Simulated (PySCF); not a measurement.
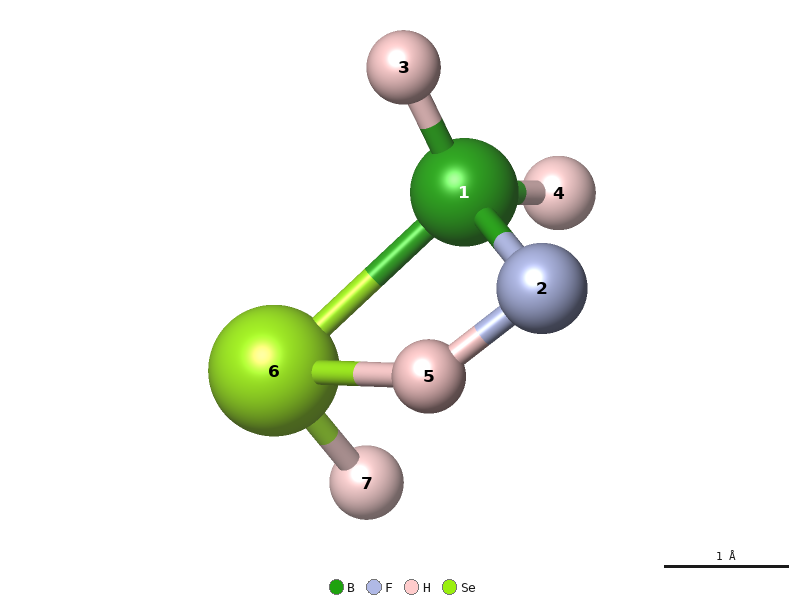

Orthographic view with a scale bar. The geometry was computed by a saddle-point search with PBE0-D4/def2-TZVP.

Write Cartesian coordinates in Å in the frame of the picture: x to the right, y up, z towards the viewer, origin at the mean of the atomic positions.

```xyz
7
BFH4Se
B    0.25   0.72  -0.05
F    0.87  -0.06   1.16
H   -0.25   1.73   0.35
H    1.01   0.72  -0.97
H   -0.04  -0.77   0.95
Se  -1.29  -0.72  -0.27
H   -0.54  -1.62  -1.16
```

Timing: the run behind this (7 atoms in its input) needed 27 s of wall time on 4 threads of Arm Neoverse V2. The host was shared with other jobs.
